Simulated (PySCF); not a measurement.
# Two runs on C₂H₇F₃OSi₂

System: C₂H₇F₃OSi₂.
Method of run 1: GIAO PBE0/pcSseg-1 NMR shielding, non-relativistic, gas phase (PySCF 2.14.0).

The geometry comes from this level: PBE0-D3(BJ)/def2-SVP. Text and figures count atoms from 1; the logs count them from 0 in places.

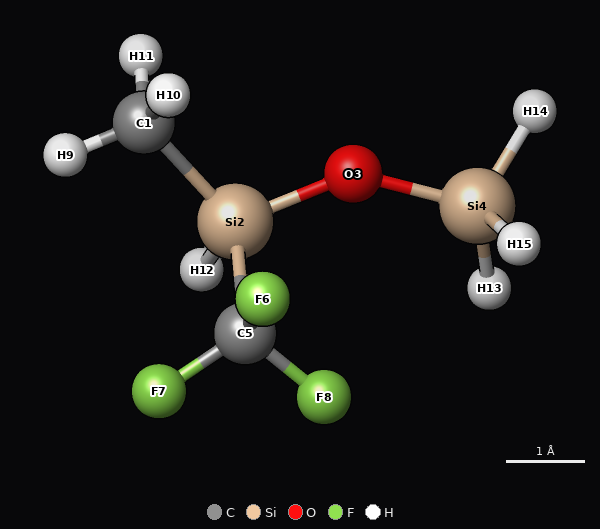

**Figure 1.** The structure as given in the input (ball-and-stick view, seen at a tilt; atoms are numbered from 1 in the order of the input). Bond lengths as drawn: C–F 1.34 to 1.35 Å, C–H 1.10 Å, C–Si 1.85 to 1.93 Å, H–Si 1.49 Å and O–Si 1.65 to 1.67 Å.

### Input, run 1
```
{"job": {"kind": "nmr", "xc": "PBE0", "basis": "pcSseg-1"}, "charge": 0, "multiplicity": 1}
C     -1.176342     1.866406    -0.612950
Si    -0.420782     0.175309    -0.659044
O      1.161429     0.222078    -0.189927
Si     2.435583    -0.719251     0.327741
C     -1.314311    -0.963452     0.620532
F     -1.401308    -0.390882     1.832779
F     -2.562151    -1.282727     0.243396
F     -0.641047    -2.119192     0.783315
H     -2.231365     1.828178    -0.925598
H     -1.129712     2.277586     0.406744
H     -0.640306     2.550252    -1.288455
H     -0.561386    -0.498502    -1.980981
H      2.541081    -1.947615    -0.514100
H      3.678605     0.090028     0.192221
H      2.239784    -1.104895     1.754364
```

The first line tells a small driver script what to run in PySCF; the rest is the geometry in Å.

Launched with:
```bash
OMP_NUM_THREADS=1 python <driver script> task.json out
```

Hardware: 1 CPU thread, shared host.

### Output (run 1)
```
coarse grid: 14104 points
cycle   1  E = -1033.2099245693  dE =  8.604e-01  |g| = 1.109e+00  |ddm| = 3.418e+00
cycle   2  E = -1032.8670620215  dE =  3.429e-01  |g| = 1.789e+00  |ddm| = 1.785e+00
cycle   3  E = -1033.4174845971  dE = -5.504e-01  |g| = 1.477e-01  |ddm| = 1.279e+00
cycle   4  E = -1033.4207781016  dE = -3.294e-03  |g| = 7.921e-02  |ddm| = 1.622e-01
cycle   5  E = -1033.4218546463  dE = -1.077e-03  |g| = 1.183e-02  |ddm| = 5.082e-02
cycle   6  E = -1033.4218768409  dE = -2.219e-05  |g| = 3.722e-03  |ddm| = 9.628e-03
cycle   7  E = -1033.4218798293  dE = -2.988e-06  |g| = 6.500e-04  |ddm| = 3.159e-03
final grid: 129896 points
cycle   8  E = -1033.4967778539  dE = -3.272e-05  |g| = 9.251e-03  |ddm| = 1.693e-02
cycle   9  E = -1033.4967594995  dE =  1.835e-05  |g| = 1.379e-02  |ddm| = 1.425e-02
cycle  10  E = -1033.4967937780  dE = -3.428e-05  |g| = 1.165e-03  |ddm| = 8.848e-03
cycle  11  E = -1033.4967940398  dE = -2.618e-07  |g| = 2.989e-04  |ddm| = 1.033e-03
cycle  12  E = -1033.4967940548  dE = -1.504e-08  |g| = 8.440e-05  |ddm| = 2.130e-04
cycle  13  E = -1033.4967940557  dE = -8.727e-10  |g| = 2.699e-05  |ddm| = 5.640e-05
converged SCF energy = -1033.4967940557

GIAO shielding tensors (ppm)
atom      isotropic    diamagn.    paramagn.     s11        s22        s33       span
  0 C      188.476     256.026     -67.549    178.444    191.265    195.721     17.277
  1 Si     364.076     880.480    -516.405    300.147    380.995    411.085    110.937
  2 O      320.166     400.509     -80.342    280.954    331.963    347.582     66.628
  3 Si     385.261     878.262    -493.001    341.832    352.089    461.862    120.030
  4 C       51.344     253.061    -201.716     47.750     51.970     54.312      6.562
  5 F      259.779     475.857    -216.078    162.679    280.335    336.322    173.644
  6 F      261.337     473.177    -211.840    165.302    284.899    333.809    168.508
  7 F      257.973     475.898    -217.924    159.444    280.121    334.354    174.910
  8 H       31.142      28.873       2.269     26.480     28.566     38.379     11.899
  9 H       30.583      31.029      -0.446     26.275     28.855     36.619     10.343
 10 H       30.683      29.314       1.369     26.276     27.883     37.891     11.616
 11 H       26.437      29.241      -2.804     23.644     24.569     31.098      7.454
 12 H       26.187      28.476      -2.288     23.119     24.528     30.914      7.795
 13 H       26.294      27.870      -1.577     22.788     24.476     31.617      8.829
 14 H       26.150      29.056      -2.906     22.599     25.244     30.606      8.006
```

Run 2 used a changed input.

### The two runs side by side

| quantity | run 1 | run 2 |
| --- | --- | --- |
| outcome | converged | converged |
| total energy (hartree) | −1033.496794 | −1044.555596 |
| HOMO (eV) | −8.79 | −7.39 |
| LUMO (eV) | 0.03 | −0.88 |
| dipole moment (D) | 2.04 | 1.89 |
| shielding of C1 (ppm) | 188.5 | 185.9 |
| shielding of Si2 (ppm) | 364.1 | 382.9 |
| shielding of O3 (ppm) | 320.2 | 312.9 |
| shielding of Si4 (ppm) | 385.3 | 401.7 |
| shielding of F6 (ppm) | 259.8 | 246.2 |
| shielding of F7 (ppm) | 261.3 | 247.8 |
| shielding of F8 (ppm) | 258.0 | 244.2 |
| SCF iterations | 13 | 15 |
| basis functions | 185 | 185 |
| wall time (shared host) | 28 s | 31 s |

What was changed in the input?

The change (lines with − go, lines with + come):
```diff
-"xc": "PBE0"
+"xc": "KT3"
+"pop": false
```

The total energies belong to different methods, so their difference says nothing on which is more stable or more accurate. The HOMO goes from −8.79 to −7.39 eV. The LUMO goes from 0.03 to −0.88 eV. The dipole moment goes from 2.04 to 1.89 D. Of all shieldings, the largest change is that of Si2, by +18.8 ppm. The functional changes from PBE0 to KT3. Exact exchange removes part of the self-interaction error of semilocal functionals, which pushes filled and empty levels apart. The SCF takes 15 iterations against 13.

### Output (run 2)
```
coarse grid: 14104 points
cycle   1  E = -1044.0405985603  dE =  9.046e-01  |g| = 1.378e+00  |ddm| = 3.463e+00
cycle   2  E = -1042.8591671614  dE =  1.181e+00  |g| = 2.827e+00  |ddm| = 3.208e+00
cycle   3  E = -1044.3334412234  dE = -1.474e+00  |g| = 3.589e-01  |ddm| = 2.754e+00
cycle   4  E = -1044.3562567585  dE = -2.282e-02  |g| = 1.763e-01  |ddm| = 4.377e-01
cycle   5  E = -1044.3613679768  dE = -5.111e-03  |g| = 4.006e-02  |ddm| = 1.288e-01
cycle   6  E = -1044.3616976867  dE = -3.297e-04  |g| = 1.196e-02  |ddm| = 3.999e-02
cycle   7  E = -1044.3617263765  dE = -2.869e-05  |g| = 3.548e-03  |ddm| = 1.142e-02
cycle   8  E = -1044.3617289237  dE = -2.547e-06  |g| = 1.087e-03  |ddm| = 3.405e-03
final grid: 129896 points
cycle   9  E = -1044.5553253055  dE = -1.861e-04  |g| = 4.467e-02  |ddm| = 4.503e-02
cycle  10  E = -1044.5547208523  dE =  6.045e-04  |g| = 7.507e-02  |ddm| = 6.354e-02
cycle  11  E = -1044.5555833547  dE = -8.625e-04  |g| = 8.134e-03  |ddm| = 4.740e-02
cycle  12  E = -1044.5555941907  dE = -1.084e-05  |g| = 3.185e-03  |ddm| = 8.982e-03
cycle  13  E = -1044.5555958792  dE = -1.689e-06  |g| = 4.112e-04  |ddm| = 2.229e-03
cycle  14  E = -1044.5555959181  dE = -3.886e-08  |g| = 7.005e-05  |ddm| = 4.796e-04
cycle  15  E = -1044.5555959189  dE = -8.290e-10  |g| = 2.948e-05  |ddm| = 8.076e-05
converged SCF energy = -1044.5555959189

GIAO shielding tensors (ppm)
atom      isotropic    diamagn.    paramagn.     s11        s22        s33       span
  0 C      185.885     254.906     -69.020    176.373    188.768    192.515     16.142
  1 Si     382.872     883.303    -500.431    319.590    399.761    429.266    109.676
  2 O      312.911     400.722     -87.811    271.637    326.927    340.170     68.533
  3 Si     401.697     880.545    -478.848    358.355    368.602    478.134    119.779
  4 C       51.805     254.168    -202.363     49.500     52.172     53.742      4.241
  5 F      246.155     477.284    -231.129    153.871    257.211    327.385    173.514
  6 F      247.794     474.596    -226.802    156.485    262.844    324.053    167.568
  7 F      244.204     477.329    -233.124    150.266    257.543    324.804    174.537
  8 H       31.188      29.025       2.163     26.780     28.781     38.002     11.222
  9 H       30.681      31.289      -0.607     26.630     29.039     36.375      9.745
 10 H       30.785      29.459       1.326     26.642     28.146     37.567     10.925
 11 H       26.572      29.680      -3.108     23.798     24.778     31.141      7.342
 12 H       26.305      28.857      -2.551     23.288     24.628     30.999      7.711
 13 H       26.429      28.189      -1.759     22.989     24.646     31.653      8.664
 14 H       26.263      29.513      -3.249     22.769     25.317     30.704      7.936
```

Hardware for the timed runs behind this: one thread of Arm Neoverse V2. The machines were shared with other jobs.
